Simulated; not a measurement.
# Ti3Pd: one candidate structure, part 2 of 3

Aim: relax Ti3Pd from this start, TiAl3 (D0_22) type (I4/mmm, No. 139), and see where it ends.

DFT PBE, scalar-relativistic, plane waves, PAW. The steps go on from the part before.

### Step 3. Relaxing cell and atoms

File input.yaml:

```yaml
crystal:
  lattice:
    - [-1.9366083681, 1.9366083681, 4.3259303807]
    - [1.9366083681, -1.9366083681, 4.3259303807]
    - [1.9366083681, 1.9366083681, -4.3259303807]
  atoms:
    - { symbol: Ti, position: [0.5, 0.5, 0.0] }
    - { symbol: Ti, position: [0.25, 0.75, 0.5] }
    - { symbol: Ti, position: [0.75, 0.25, 0.5] }
    - { symbol: Pd, position: [0.0, 0.0, 0.0] }
basis:
  ecutwfc: 420
kpoints:
  mp_grid: { grid: [16, 16, 16] }
hamiltonian:
  xc: pbe
scf:
  occupations: { method: gaussian, width: 0.1 }
output:
  forces: true
  stress: true
  eigenvalues: true
relax:
  adjacent_minimum: "off"
  f_tol: 0.01
  max_steps: 80
  cell: { stress_tol: 0.05 }
```

Run with:

```bash
> dft run input.yaml --threads 1 --pin off --max-ram 2560MiB --backend cpu --events-out ev --progress --plain --runs-dir out
```

Log:

```text
Warning: RAYON_NUM_THREADS=1 ignored (pool sized by the plan → 1); use --threads N
Engine: dft, x86_64-unknown-linux-gnu
Pseudopotentials: kind: paw
Pseudopotential: Ti, paw, valence charge 12, recommended cutoff 420 eV (normal), Ti.paw
Pseudopotential: Pd, paw, valence charge 18, recommended cutoff 420 eV (normal), Pd.paw
Functional definition: PBE
  parameter kappa = 0.804
  parameter beta = 0.06672455060314922
  exchange = pbe_x(kappa = kappa, mu = beta*pi^2/3)
  correlation = pbe_c(beta = beta)
Crystal: 4 atoms, lattice volume = 64.897 Å³
Basis set: ecut = 420 eV, 1299 PW (Γ), exchange–correlation on 72×72×72 points (8 copies of the dense FFT grid, shifted against one another)
Bands: 33, of which v1, the nominal top of the filled ones, is band 27 counted from 1 (26 counted from 0)
Symmetry: 16 space group operations
Space group: I4/mmm (ITA 139), of the structure as read, at distance tolerance 4.0e-5 Å
k-points: 349 of 4096
Non-local potential: Ti, projectors of the file, l = 0: 3, l = 1: 2, l = 2: 3, l = 3: 1
Non-local potential: Pd, projectors of the file, l = 0: 2, l = 1: 2, l = 2: 2, l = 3: 1
PAW form: soft (Blöchl's): semilocal exchange-correlation on the pseudo side does not see the compensation charge
PAW one-centre angular grid: Ti, 590 points (default); XC on 64 Gauss nodes
PAW one-centre angular grid: Pd, 590 points (default); XC on 64 Gauss nodes
Initial density: superposition of atomic densities (neutral atoms: chi_scale 0, normalization atom), corrected by the library's trained network
Initial wavefunctions: pseudopotential atomic-orbital guess
Functional: x = pbe(κ = 0.804, μ = 0.2195149727645171), c = pbe(β = 0.06672455060314922)
SCF iter   1: F=—  HF=-14472.768447 eV  |F-HF|=—  |Δ(HF+E_count)|=         —  Δρ=1.15e-2  dr2=1.62e-1  ethr=1.77e-3  ⟨swp⟩=4.1  Hψ=36388  notcnv=0
preconditioner: auto → Kerker (q_TF=auto, 2.646 Å⁻¹)  [metal: Δε(μ)=0.003 eV  Ē_g=3.672 eV  σ=0.100 eV  W_gap=0.02  n_scr=14 (ndim 8)  ℏωp=21.6 eV  f_vac=0.000  D(μ)=6.61/eV (n_scr^D=92)]
SCF iter   2: F=—  HF=-14472.761568 eV  |F-HF|=—  |Δ(HF+E_count)|=   6.88e-3  Δρ=5.22e-3  dr2=3.15e-2  ethr=2.99e-4  ⟨swp⟩=1.0  Hψ=14309  notcnv=0  defer=1
SCF iter   3: F=—  HF=-14472.759813 eV  |F-HF|=—  |Δ(HF+E_count)|=   1.76e-3  Δρ=8.88e-4  dr2=3.90e-4  ethr=5.83e-5  ⟨swp⟩=1.8  Hψ=12013  notcnv=0  defer=1
SCF iter   4: F=—  HF=-14472.759811 eV  |F-HF|=—  |Δ(HF+E_count)|=   1.71e-6  Δρ=1.92e-4  dr2=2.77e-5  ethr=7.22e-7  ⟨swp⟩=2.0  Hψ=13924  notcnv=0  defer=1
SCF iter   5: F=—  HF=-14472.759812 eV  |F-HF|=—  |Δ(HF+E_count)|=   9.25e-7  Δρ=5.07e-5  dr2=1.37e-6  ethr=5.13e-8  ⟨swp⟩=2.9  Hψ=20286  notcnv=0  defer=1
SCF iter   6: F=—  HF=-14472.759812 eV  |F-HF|=—  |Δ(HF+E_count)|=   1.75e-7  Δρ=1.51e-5  dr2=1.39e-7  ethr=1.85e-10  ⟨swp⟩=7.0  Hψ=44310  notcnv=0
SCF iter   7: F=-14472.759812 eV  HF=-14472.759812 eV  |F-HF|=8.71e-9  |Δ(HF+E_count)|=   2.52e-9  Δρ=4.25e-6  dr2=1.13e-8  ethr=1.85e-10  ⟨swp⟩=3.3  Hψ=32350  notcnv=0
SCF 1 converged in 7 iterations: F = -14472.759812 eV  dr2 = 1.13e-8
relax step   1: F+E_penalty+E_count = -14472.75981221 eV  Δ(F+E_penalty+E_count) = +0.000e0 eV  max|allowed force component| = 1.735e-17 eV/Å  Δτ_max = 0.0000 Å  P = +1.797 GPa  Ω = 64.897 Å³  (7 SCF iters, dr2 threshold 1.00e-7 eV, accepted)
Crystal: 4 atoms, lattice volume = 67.011 Å³
Basis set: ecut = 420 eV, 1331 PW (Γ), exchange–correlation on 72×72×72 points (8 copies of the dense FFT grid, shifted against one another)
Initial density: handed on by an earlier stage of this run
Initial wavefunctions: those handed on with the density
iter 1 solved again at ethr=3.27e-4 eV; its pass at ethr=3.10e-3 eV (dr2=1.76e-1 eV) is discarded
SCF iter   1: F=—  HF=-14472.797647 eV  |F-HF|=—  |Δ(HF+E_count)|=         —  Δρ=1.16e-2  dr2=1.77e-1  ethr=3.27e-4  ⟨swp⟩=1.0  Hψ=64719  notcnv=0
preconditioner: auto → Kerker (q_TF=auto, 2.632 Å⁻¹)  [metal: Δε(μ)=0.001 eV  Ē_g=3.679 eV  σ=0.100 eV  W_gap=0.00  n_scr=14 (ndim 8)  ℏωp=21.3 eV  f_vac=0.000  D(μ)=6.73/eV (n_scr^D=94)]
SCF iter   2: F=—  HF=-14472.778455 eV  |F-HF|=—  |Δ(HF+E_count)|=   1.92e-2  Δρ=4.28e-3  dr2=2.78e-2  ethr=3.27e-4  ⟨swp⟩=1.6  Hψ=12156  notcnv=0
SCF iter   3: F=—  HF=-14472.774572 eV  |F-HF|=—  |Δ(HF+E_count)|=   3.88e-3  Δρ=1.29e-3  dr2=1.86e-3  ethr=5.15e-5  ⟨swp⟩=1.6  Hψ=12102  notcnv=0
SCF iter   4: F=—  HF=-14472.774277 eV  |F-HF|=—  |Δ(HF+E_count)|=   2.95e-4  Δρ=2.44e-4  dr2=2.74e-5  ethr=3.44e-6  ⟨swp⟩=2.0  Hψ=15140  notcnv=0
SCF iter   5: F=—  HF=-14472.774272 eV  |F-HF|=—  |Δ(HF+E_count)|=   4.85e-6  Δρ=5.32e-5  dr2=1.73e-6  ethr=5.07e-8  ⟨swp⟩=2.2  Hψ=17438  notcnv=0
SCF iter   6: F=-14472.774272 eV  HF=-14472.774272 eV  |F-HF|=3.52e-8  |Δ(HF+E_count)|=   1.35e-8  Δρ=1.32e-5  dr2=9.54e-8  ethr=7.41e-10  ⟨swp⟩=6.2  Hψ=50882  notcnv=0
SCF 2 converged in 6 iterations: F = -14472.774272 eV  dr2 = 9.54e-8
relax step   2: F+E_penalty+E_count = -14472.77427168 eV  Δ(F+E_penalty+E_count) = -1.446e-2 eV  max|allowed force component| = 1.995e-17 eV/Å  Δτ_max = 0.0000 Å  P = -2.425 GPa  Ω = 67.011 Å³  energy of the carried Pulay correction = -3.820e-4 eV  (6 SCF iters, dr2 threshold 4.00e-7 eV, accepted)
Crystal: 4 atoms, lattice volume = 66.124 Å³
Basis set: ecut = 420 eV, 1315 PW (Γ), exchange–correlation on 72×72×72 points (8 copies of the dense FFT grid, shifted against one another)
iter 1 solved again at ethr=8.69e-5 eV; its pass at ethr=3.10e-3 eV (dr2=4.69e-2 eV) is discarded
SCF iter   1: F=—  HF=-14472.788079 eV  |F-HF|=—  |Δ(HF+E_count)|=         —  Δρ=5.60e-3  dr2=4.63e-2  ethr=8.69e-5  ⟨swp⟩=1.0  Hψ=58914  notcnv=0
preconditioner: auto → Kerker (q_TF=auto, 2.638 Å⁻¹)  [metal: Δε(μ)=0.001 eV  Ē_g=3.590 eV  σ=0.100 eV  W_gap=0.01  n_scr=14 (ndim 8)  ℏωp=21.4 eV  f_vac=0.000  D(μ)=6.18/eV (n_scr^D=76)]
SCF iter   2: F=—  HF=-14472.783913 eV  |F-HF|=—  |Δ(HF+E_count)|=   4.17e-3  Δρ=2.02e-3  dr2=7.80e-3  ethr=8.58e-5  ⟨swp⟩=1.2  Hψ=11574  notcnv=0
SCF iter   3: F=—  HF=-14472.782941 eV  |F-HF|=—  |Δ(HF+E_count)|=   9.72e-4  Δρ=5.59e-4  dr2=4.83e-4  ethr=1.44e-5  ⟨swp⟩=1.2  Hψ=11635  notcnv=0
SCF iter   4: F=—  HF=-14472.782854 eV  |F-HF|=—  |Δ(HF+E_count)|=   8.67e-5  Δρ=1.36e-4  dr2=1.02e-5  ethr=8.94e-7  ⟨swp⟩=2.0  Hψ=14870  notcnv=0
SCF iter   5: F=—  HF=-14472.782858 eV  |F-HF|=—  |Δ(HF+E_count)|=   3.47e-6  Δρ=2.62e-5  dr2=4.11e-7  ethr=1.89e-8  ⟨swp⟩=2.0  Hψ=15082  notcnv=0
SCF iter   6: F=-14472.782858 eV  HF=-14472.782858 eV  |F-HF|=1.55e-8  |Δ(HF+E_count)|=   1.03e-8  Δρ=7.10e-6  dr2=2.85e-8  ethr=7.41e-10  ⟨swp⟩=5.5  Hψ=41805  notcnv=0
SCF 3 converged in 6 iterations: F = -14472.782858 eV  dr2 = 2.85e-8
relax step   3: F+E_penalty+E_count = -14472.78285751 eV  Δ(F+E_penalty+E_count) = -8.586e-3 eV  max|allowed force component| = 1.908e-17 eV/Å  Δτ_max = 0.0000 Å  P = -0.775 GPa  Ω = 66.124 Å³  energy of the carried Pulay correction = -2.188e-4 eV  (6 SCF iters, dr2 threshold 4.00e-7 eV, accepted)
Crystal: 4 atoms, lattice volume = 65.765 Å³
iter 1 solved again at ethr=3.65e-5 eV; its pass at ethr=3.10e-3 eV (dr2=1.97e-2 eV) is discarded
SCF iter   1: F=—  HF=-14472.787089 eV  |F-HF|=—  |Δ(HF+E_count)|=         —  Δρ=3.62e-3  dr2=1.96e-2  ethr=3.65e-5  ⟨swp⟩=2.0  Hψ=56453  notcnv=0
preconditioner: auto → Kerker (q_TF=auto, 2.640 Å⁻¹)  [metal: Δε(μ)=0.001 eV  Ē_g=3.642 eV  σ=0.100 eV  W_gap=0.01  n_scr=14 (ndim 8)  ℏωp=21.5 eV  f_vac=0.000  D(μ)=6.09/eV (n_scr^D=76)]
SCF iter   2: F=—  HF=-14472.785713 eV  |F-HF|=—  |Δ(HF+E_count)|=   1.38e-3  Δρ=1.40e-3  dr2=3.57e-3  ethr=3.64e-5  ⟨swp⟩=1.0  Hψ=11517  notcnv=0
SCF iter   3: F=—  HF=-14472.785372 eV  |F-HF|=—  |Δ(HF+E_count)|=   3.41e-4  Δρ=2.88e-4  dr2=1.04e-4  ethr=6.60e-6  ⟨swp⟩=1.1  Hψ=11569  notcnv=0
SCF iter   4: F=—  HF=-14472.785359 eV  |F-HF|=—  |Δ(HF+E_count)|=   1.34e-5  Δρ=8.67e-5  dr2=4.67e-6  ethr=1.93e-7  ⟨swp⟩=2.0  Hψ=14816  notcnv=0
iter 5 did not close the SCF: its close was put off for the readings that it lacked (scf_convergence_deferred on its scf_iter line)
SCF iter   5: F=-14472.785358 eV  HF=-14472.785358 eV  |F-HF|=1.23e-7  |Δ(HF+E_count)|=   9.32e-7  Δρ=1.73e-5  dr2=2.44e-7  ethr=8.64e-9  ⟨swp⟩=2.1  Hψ=19215  notcnv=0
SCF iter   6: F=-14472.785358 eV  HF=-14472.785358 eV  |F-HF|=3.70e-9  |Δ(HF+E_count)|=   2.62e-8  Δρ=4.08e-6  dr2=9.39e-9  ethr=4.53e-10  ⟨swp⟩=2.4  Hψ=38282  notcnv=0
SCF 4 converged in 6 iterations: F = -14472.785358 eV  dr2 = 9.39e-9
relax step   4: F+E_penalty+E_count = -14472.78535768 eV  Δ(F+E_penalty+E_count) = -2.500e-3 eV  max|allowed force component| = 1.301e-17 eV/Å  Δτ_max = 0.0000 Å  P = -0.089 GPa  Ω = 65.765 Å³  energy of the carried Pulay correction = -1.479e-4 eV  (6 SCF iters, dr2 threshold 4.00e-7 eV, accepted)
Crystal: 4 atoms, lattice volume = 65.720 Å³
iter 1 solved again at ethr=4.24e-7 eV; its pass at ethr=3.10e-3 eV (dr2=2.29e-4 eV) is discarded
SCF iter   1: F=—  HF=-14472.785408 eV  |F-HF|=—  |Δ(HF+E_count)|=         —  Δρ=3.89e-4  dr2=2.31e-4  ethr=4.24e-7  ⟨swp⟩=2.3  Hψ=57176  notcnv=0
preconditioner: auto → Kerker (q_TF=auto, 2.640 Å⁻¹)  [metal: Δε(μ)=0.003 eV  Ē_g=3.663 eV  σ=0.100 eV  W_gap=0.02  n_scr=14 (ndim 8)  ℏωp=21.5 eV  f_vac=0.000  D(μ)=6.20/eV (n_scr^D=76)]
SCF iter   2: F=—  HF=-14472.785400 eV  |F-HF|=—  |Δ(HF+E_count)|=   8.02e-6  Δρ=1.39e-4  dr2=3.70e-5  ethr=4.24e-7  ⟨swp⟩=1.0  Hψ=11518  notcnv=0
SCF iter   3: F=—  HF=-14472.785395 eV  |F-HF|=—  |Δ(HF+E_count)|=   5.00e-6  Δρ=3.86e-5  dr2=2.65e-6  ethr=6.85e-8  ⟨swp⟩=1.0  Hψ=11532  notcnv=0
SCF iter   4: F=—  HF=-14472.785387 eV  |F-HF|=—  |Δ(HF+E_count)|=   7.59e-6  Δρ=1.44e-5  dr2=1.10e-7  ethr=4.90e-9  ⟨swp⟩=1.8  Hψ=12795  notcnv=0
iter 5 did not close the SCF: its close was put off for the readings that it lacked (scf_convergence_deferred on its scf_iter line)
SCF iter   5: F=-14472.785387 eV  HF=-14472.785387 eV  |F-HF|=4.18e-9  |Δ(HF+E_count)|=   2.81e-8  Δρ=3.21e-6  dr2=6.87e-9  ethr=2.04e-10  ⟨swp⟩=2.0  Hψ=19580  notcnv=0
SCF iter   6: F=-14472.785387 eV  HF=-14472.785387 eV  |F-HF|=3.33e-10  |Δ(HF+E_count)|=  7.06e-10  Δρ=8.67e-7  dr2=5.03e-10  ethr=1.27e-11  ⟨swp⟩=2.0  Hψ=36531  notcnv=0
SCF 5 converged in 6 iterations: F = -14472.785387 eV  dr2 = 5.03e-10
relax step   5: F+E_penalty+E_count = -14472.78538692 eV  Δ(F+E_penalty+E_count) = -2.925e-5 eV  max|allowed force component| = 7.806e-18 eV/Å  Δτ_max = 0.0000 Å  P = -0.000 GPa  Ω = 65.720 Å³  energy of the carried Pulay correction = -1.392e-4 eV  (6 SCF iters, dr2 threshold 3.19e-8 eV, accepted)
Initial wavefunctions: pseudopotential atomic-orbital guess (no wavefunctions were taken with the density)
iter 1 solved again at ethr=1.28e-7 eV; its pass at ethr=3.10e-3 eV (dr2=6.90e-5 eV) is discarded
SCF iter   1: F=—  HF=-14472.785446 eV  |F-HF|=—  |Δ(HF+E_count)|=         —  Δρ=2.14e-4  dr2=7.48e-7  ethr=1.28e-7  ⟨swp⟩=3.0  Hψ=63778  notcnv=0
preconditioner: auto → Kerker (q_TF=auto, 2.640 Å⁻¹)  [metal: Δε(μ)=0.004 eV  Ē_g=3.665 eV  σ=0.100 eV  W_gap=0.02  n_scr=14 (ndim 8)  ℏωp=21.5 eV  f_vac=0.000  D(μ)=6.21/eV (n_scr^D=76)]
SCF iter   2: F=—  HF=-14472.785500 eV  |F-HF|=—  |Δ(HF+E_count)|=   5.37e-5  Δρ=1.08e-4  dr2=1.87e-7  ethr=1.38e-9  ⟨swp⟩=1.2  Hψ=11676  notcnv=0
SCF iter   3: F=—  HF=-14472.785519 eV  |F-HF|=—  |Δ(HF+E_count)|=   1.87e-5  Δρ=1.89e-6  dr2=3.98e-10  ethr=3.47e-10  ⟨swp⟩=2.6  Hψ=17571  notcnv=0
SCF iter   4: F=—  HF=-14472.785519 eV  |F-HF|=—  |Δ(HF+E_count)|=   3.70e-9  Δρ=3.24e-7  dr2=5.26e-11  ethr=1.00e-12  ⟨swp⟩=2.0  Hψ=19945  notcnv=0
iter 5 did not close the SCF: its close was put off for the readings that it lacked (scf_convergence_deferred on its scf_iter line)
SCF iter   5: F=-14472.785519 eV  HF=-14472.785519 eV  |F-HF|=1.82e-12  |Δ(HF+E_count)|=  3.64e-12  Δρ=8.45e-8  dr2=5.00e-12  ethr=1.00e-12  ⟨swp⟩=1.0  Hψ=11517  notcnv=0
iter 6 did not close the SCF: its close was put off for the readings that it lacked (scf_convergence_deferred on its scf_iter line)
SCF iter   6: F=-14472.785519 eV  HF=-14472.785519 eV  |F-HF|=1.82e-12  |Δ(HF+E_count)|=    0.00e0  Δρ=2.26e-8  dr2=3.03e-13  ethr=1.00e-12  ⟨swp⟩=1.0  Hψ=11517  notcnv=0
iter 7 did not close the SCF: its close was put off for the readings that it lacked (scf_convergence_deferred on its scf_iter line)
SCF iter   7: F=-14472.785519 eV  HF=-14472.785519 eV  |F-HF|=0.00e0  |Δ(HF+E_count)|=  1.82e-12  Δρ=8.10e-9  dr2=5.38e-14  ethr=1.00e-12  ⟨swp⟩=1.0  Hψ=11517  notcnv=0
iter 8 did not close the SCF: its close was put off for the readings that it lacked (scf_convergence_deferred on its scf_iter line)
SCF iter   8: F=-14472.785519 eV  HF=-14472.785519 eV  |F-HF|=0.00e0  |Δ(HF+E_count)|=  3.64e-12  Δρ=1.56e-9  dr2=1.39e-15  ethr=1.00e-12  ⟨swp⟩=1.0  Hψ=11517  notcnv=0
SCF iter   9: F=-14472.785519 eV  HF=-14472.785519 eV  |F-HF|=0.00e0  |Δ(HF+E_count)|=  1.82e-12  Δρ=3.35e-10  dr2=6.66e-17  ethr=1.00e-12  ⟨swp⟩=1.0  Hψ=24430  notcnv=0
SCF 6 converged in 9 iterations: F = -14472.785519 eV  dr2 = 6.66e-17
relax step   6: F+E_penalty+E_count = -14472.78551893 eV  Δ(F+E_penalty+E_count) = -1.320e-4 eV  max|allowed force component| = 3.469e-18 eV/Å  Δτ_max = 0.0000 Å  P = +0.004 GPa  Ω = 65.720 Å³  stress off target by 6.93e-3 GPa  SCF on the basis re-selected at this cell (its energy is not comparable with the rows above)  (9 SCF iters)
basis re-selected at this cell: Δ(F+E_penalty+E_count) = -1.320e-4 eV, ΔP = +0.004 GPa vs the last step (what re-selecting the basis moved, of the pressure what is left beyond the Pulay correction that the steps carried, after the strain that the cell walked since its last selection, with what the two solves' SCF thresholds leave and, on support functions, any second-order correction that the steps lacked; it is no measure of the basis error at this ecutwfc). This SCF's stress stands 6.93e-3 GPa from its target on what of the cell is left free (relax.cell.stress_tol is 5.00e-2 GPa) and its largest allowed force component is 3.47e-18 eV/Å (relax.f_tol is 1.00e-2 eV/Å): within both
SCF converged after 9 iterations
Free energy (F): -14472.785519 eV
Harris-Foulkes:  -14472.785519 eV  (|F-HF|=0.00e0)
Internal energy: -14472.754456 eV  (E = F + TS)
E sigma→0 (E₀):  -14472.769988 eV
Entropy (-TS):   -0.031063 eV (-7.766 meV/atom)
Fermi energy:    15.138402 eV
--- Per-component energies (eV) ---
  E_band       = -642.612537
  E_kinetic    = 1331.715834
  E_local      = -4452.301438  (includes V_loc(G=0)·N_el)
  E_nonlocal   = 238.945654
  E_hartree    = 1829.688138
  E_xc         = -462.464958
  E_vxc        = -579.304214  (∫ρ·V_xc dr)
  E_paw        = -6891.995415  (= ΣΔE_a)
  E_vpaw       = -841.045196  (= ΣTr[D̂ρ^β])
  E_aug_tail   = 0.000548  (compensation charges beyond the density's cutoff)
  E_ewald      = -6066.342819
  E_smearing   = -0.031063  (= −TS)
  E_closure    = 0.000000  (closes the sum)
  Σ components = -14472.785519   (vs F -14472.785519, Δ=0.00e0)
--- Forces (eV/Å), atoms counted from 1 ---
  atom   1  Ti     0.00000000     0.00000000    -0.00000000
  atom   2  Ti     0.00000000    -0.00000000     0.00000000
  atom   3  Ti     0.00000000     0.00000000     0.00000000
  atom   4  Pd    -0.00000000     0.00000000     0.00000000
  max |Σ_I F_I| component: 1.26e-29 eV/Å
--- Stress (GPa, compression-positive) ---
        0.002095       0.000000      -0.000000
        0.000000       0.002095       0.000000
       -0.000000       0.000000       0.006925
  P = ⅓ Tr σ = 0.0037 GPa (0.037 kbar)
--- Band table (eV; the first three rows and the last of 349) ---
  k-point 0: bands = ["-69.8958", "-41.7123", "-41.3867", "-41.2150", "-35.6157", "-35.6157", "-35.5463", "-18.0487", "-17.9987", "-17.9987", "-17.8479", "-17.8479", "-17.5572", "-17.5478", "-17.2697", "-17.2697", "8.6120", "10.7827", "10.8886", "11.1421", "11.7858", "11.7858", "13.1886", "14.2975", "14.5345", "14.8603", "14.8603", "15.9047", "15.9047", "16.2831", "16.6656", "16.7773", "17.2636"]
  k-point 1: bands = ["-69.8958", "-41.7120", "-41.3836", "-41.2183", "-35.6158", "-35.6155", "-35.5462", "-18.0476", "-18.0016", "-18.0004", "-17.8487", "-17.8246", "-17.5576", "-17.5488", "-17.2962", "-17.2676", "8.7099", "10.8362", "10.9392", "11.1802", "11.7518", "11.7980", "13.2558", "14.2157", "14.5797", "14.8467", "14.9117", "15.7795", "15.8694", "16.1682", "16.6167", "16.8226", "17.2969"]
  k-point 2: bands = ["-69.8958", "-41.7110", "-41.3748", "-41.2279", "-35.6163", "-35.6152", "-35.5461", "-18.0457", "-18.0099", "-18.0048", "-17.8491", "-17.7578", "-17.5586", "-17.5521", "-17.3712", "-17.2617", "8.9954", "10.9920", "11.0577", "11.3048", "11.6537", "11.8230", "13.4524", "13.9709", "14.7215", "14.8132", "15.0544", "15.4965", "15.7900", "15.9214", "16.4920", "16.8971", "17.3313"]
  k-point 348: bands = ["-69.8958", "-41.7049", "-41.3950", "-41.2150", "-35.6157", "-35.6157", "-35.5450", "-18.0458", "-18.0458", "-17.8910", "-17.7942", "-17.7942", "-17.7174", "-17.5538", "-17.2745", "-17.2745", "10.0702", "10.4634", "10.9975", "11.2518", "11.3587", "11.3587", "11.4917", "13.4149", "14.3431", "15.3405", "15.3405", "15.5123", "16.2511", "17.5264", "17.7006", "17.7006", "17.9139"]
--- Relaxed structure (5 steps of the walk, 5 accepted, 1 SCFs on fresh bases) ---
  F+E_penalty+E_count = -14472.78551893 eV   max|allowed force component| = 3.469e-18 eV/Å   (the final SCF, on the basis selected at the relaxed cell)
  cell:  # Å, volume = 65.7202 Å³
    - [-1.9162085134502918, 1.9162085134502918, 4.474589434589334]
    - [1.9162085134502918, -1.9162085134502918, 4.474589434589334]
    - [1.9162085134502918, 1.9162085134502918, -4.474589434589334]
  atoms:
    - { symbol: Ti, position: [0.5, 0.5, -8.067855057242983e-35] }
    - { symbol: Ti, position: [0.25, 0.75, 0.5] }
    - { symbol: Ti, position: [0.75, 0.25, 0.5] }
    - { symbol: Pd, position: [1.243107522480629e-35, -1.258646366511637e-34, -1.1343356142635739e-34] }
```

Wall time 1.9 min (1 thread of Intel Xeon 6975P-C (Granite Rapids), shared host); peak memory 0.84 GiB.

The steps of the relaxation:

| step | E - E(step 1) (eV/cell) | largest force component (eV/Å) | pressure (GPa) | volume (Å³) |
| --- | --- | --- | --- | --- |
| 1 | 0.0000 | 0.0000 | 1.80 | 64.90 |
| 2 | -0.0145 | 0.0000 | -2.43 | 67.01 |
| 3 | -0.0230 | 0.0000 | -0.77 | 66.12 |
| 4 | -0.0255 | 0.0000 | -0.09 | 65.77 |
| 5 | -0.0256 | 0.0000 | 0.00 | 65.72 |
| 6 | -0.0257 | 0.0000 | 0.00 | 65.72 |

Step 1 is the start. Step 6 repeats the geometry before it on a plane-wave basis chosen anew for that cell, so its energy need not be comparable with the rows above.

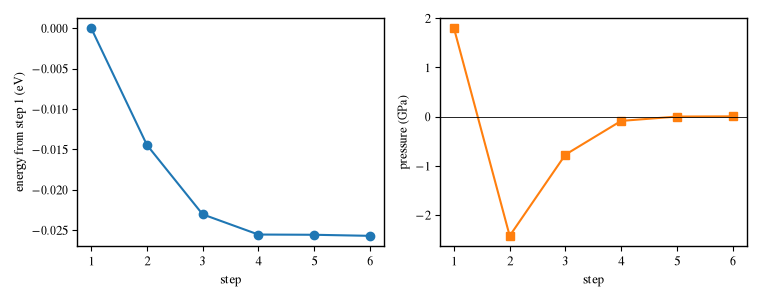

Energy and pressure along the relaxation.

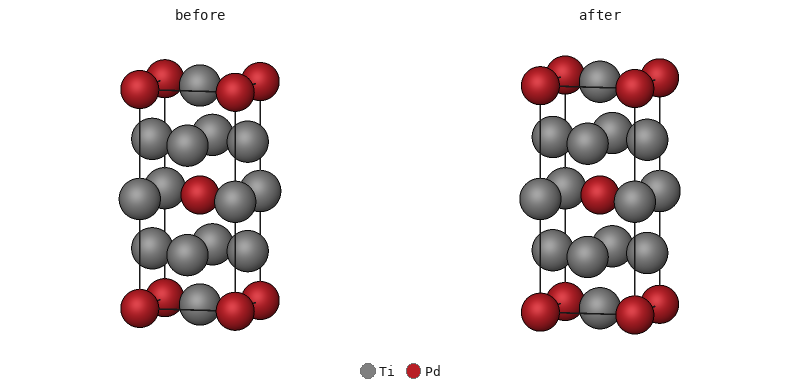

Before and after, at one scale.

Lengths and angles in the start's conventional setting:

|  | before | after | change |
| --- | --- | --- | --- |
| a (Å) | 3.873 | 3.832 | -1.1 % |
| b (Å) | 3.873 | 3.832 | -1.1 % |
| c (Å) | 8.652 | 8.949 | +3.4 % |
| volume (Å³/atom) | 16.22 | 16.43 | +1.3 % |
| shortest distance (Å) | 2.739 | 2.710 | -1.1 % |
| space group (0.01 Å) | I4/mmm | I4/mmm | same |

Forces and stress were held to the start's 16 operations: a distortion of lower symmetry was not tested.

[end of part 2 of 3]
